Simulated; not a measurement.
# Atoms in BiSb

BiSb in the cubic space group Pm3̄m, with a = 3.801 Å. The picture shows the structure after relaxing cell and atoms with LDA.

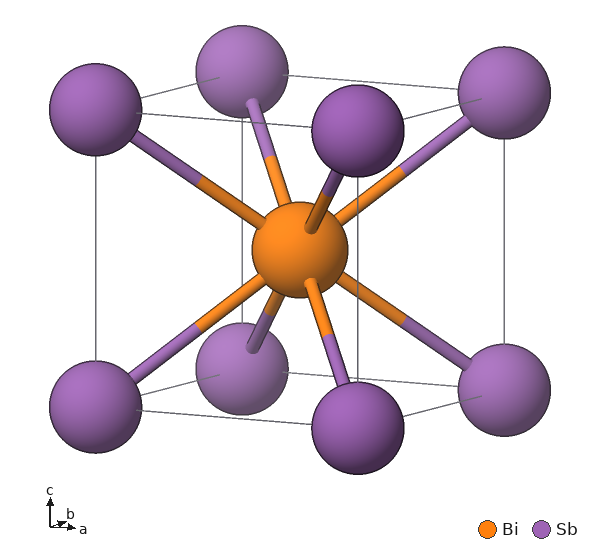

The picture shows more atoms than one cell owns: a corner is shared by eight cells, an edge by four and a face by two. That gives:

| element | place | drawn | share of each | atoms |
| --- | --- | --- | --- | --- |
| Bi | inside | 1 | 1 | 1 |
| Sb | at a corner | 8 | 1/8 | 1 |

So the cell holds 1 Bi and 1 Sb, which is one formula unit of BiSb.

Its volume is 54.93 Å³ and the atoms in it weigh 330.74 u, so the density is 330.74 × 1.6605 / 54.93 = 10.00 g/cm³.

The structure was constructed for the calculation and doesn't come from an experiment.

Cost of the run (cell relaxation, LDA, BiSb, 2 atoms, k-mesh 12×12×12, cutoff 420 eV): 12 s of wall time on 2 threads of Arm Neoverse V1, shared host.
